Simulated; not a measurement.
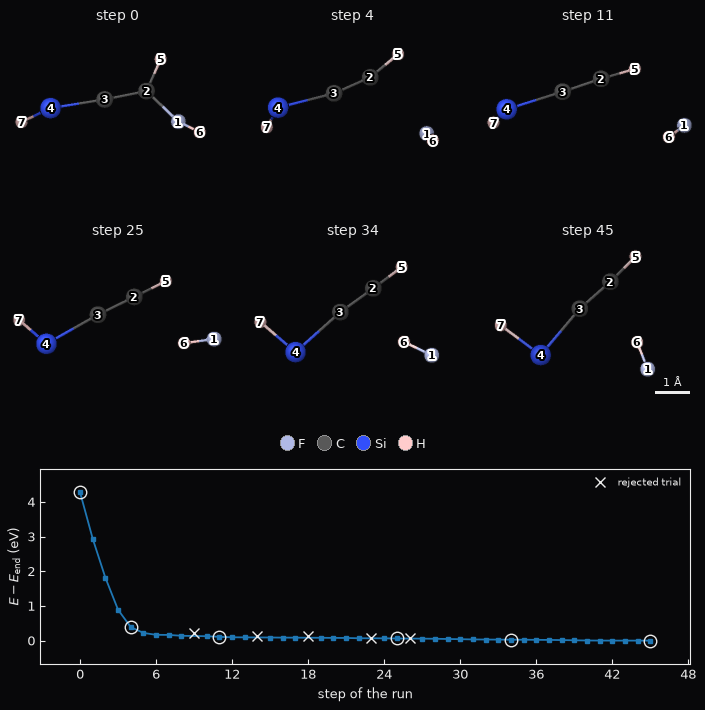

Frames of a relaxation of C2H3FSi, marked on the history of the run. A ball-and-stick model, seen at a tilt.



These are results of RKS PBE-D4/def2-SVP, not measurements.

The input:
```yaml
crystal:
  periodic: [false, false, false]
  atoms:
    - {symbol: F, position_ang: [0.387254, -2.254472, 0.989071]}
    - {symbol: C, position_ang: [0.800068, -0.998584, 0.757271]}
    - {symbol: C, position_ang: [0.098477, -0.124343, 0.093859]}
    - {symbol: Si, position_ang: [-0.755402, 1.038722, -0.748653]}
    - {symbol: H, position_ang: [1.780692, -0.828115, 1.195180]}
    - {symbol: H, position_ang: [0.016589, -2.806532, 1.610310]}
    - {symbol: H, position_ang: [-0.615238, 1.209250, -2.207404]}
basis:
  gaussian: {orbitals: def2-SVP}
hamiltonian: {xc: pbe, dispersion: d4}
relax: {f_tol: 0.03, max_steps: 250}
```

Command:
```bash
dft run in.yaml --threads 2 --pin off --events-out ev --progress --plain --max-ram 4352MiB
```

Describe the path.

The energy falls by 4.273 eV in 40 accepted moves (45 points after the start). Largest force component: 7.9 eV/Å at the start, 0.0097 eV/Å at the end. The line search rejected the trial steps at points 9, 14, 18, 23, 26 of the run, counted from 0. The largest move after the best rigid fit is that of F1, 1.20 Å. By element the largest moves are F 1.20 Å, Si 1.16 Å, H 1.02 Å, C 0.81 Å. Among the contacts that change: F1–C2 1.342 → 3.079 Å, C3–Si4 1.671 → 1.859 Å, Si4–H7 1.475 → 1.548 Å, C2–C3 1.303 → 1.241 Å. Bonds break, among them: F1–C2 (1.34 → 3.08 Å). Bond angles that change, for instance: C3–C2–H5 125.8° → 176.1°, C3–Si4–H7 122.0° → 91.2°, C2–C3–Si4 177.9° → 171.3°. From step 0 to 4: F and C atoms move most (0.57 Å), energy −3.883 eV. From step 4 to 11: F1 moves most (0.71 Å), energy −0.281 eV. From step 11 to 25: Si and H atoms move most (0.63 Å), energy −0.047 eV. From step 25 to 34: F1 moves most (0.72 Å), energy −0.035 eV. From step 34 to 45: F1 moves most (0.68 Å), energy −0.026 eV.

| step | E − E(0), eV | largest force component, eV/Å | note |
| --- | --- | --- | --- |
| 0 | 0.0000 | 7.9287 |  |
| 1 | -1.3384 | 6.3628 |  |
| 2 | -2.4611 | 4.6337 |  |
| 3 | -3.3852 | 2.2961 |  |
| 4 | -3.8829 | 1.0375 |  |
| 5 | -4.0511 | 1.0424 |  |
| 6 | -4.1058 | 0.3893 |  |
| 7 | -4.1087 | 0.3812 |  |
| 8 | -4.1335 | 0.7974 |  |
| 9 | -4.0514 | 2.5730 | rejected |
| 10 | -4.1459 | 0.9590 |  |
| 12 | -4.1770 | 0.1193 |  |
| 14 | -4.1366 | 1.5143 | rejected |
| 16 | -4.1865 | 0.1542 |  |
| 17 | -4.1875 | 0.1926 |  |
| 19 | -4.1913 | 0.1038 |  |
| 21 | -4.1964 | 0.4213 |  |
| 23 | -4.1894 | 1.1341 | rejected |
| 25 | -4.2114 | 0.0345 |  |
| 27 | -4.2159 | 0.1390 |  |
| 28 | -4.2196 | 0.2972 |  |
| 30 | -4.2315 | 0.6156 |  |
| 32 | -4.2419 | 0.0966 |  |
| 34 | -4.2467 | 0.3545 |  |
| 36 | -4.2506 | 0.2047 |  |
| 38 | -4.2569 | 0.4462 |  |
| 39 | -4.2633 | 0.4022 |  |
| 41 | -4.2714 | 0.1671 |  |
| 43 | -4.2728 | 0.0420 |  |
| 45 | -4.2731 | 0.0097 |  |

The run behind this (7 atoms in its input) took 35 s (wall time) on 2 threads of AMD EPYC 7R13. The host was shared, so the time is rough. The program was a development build.
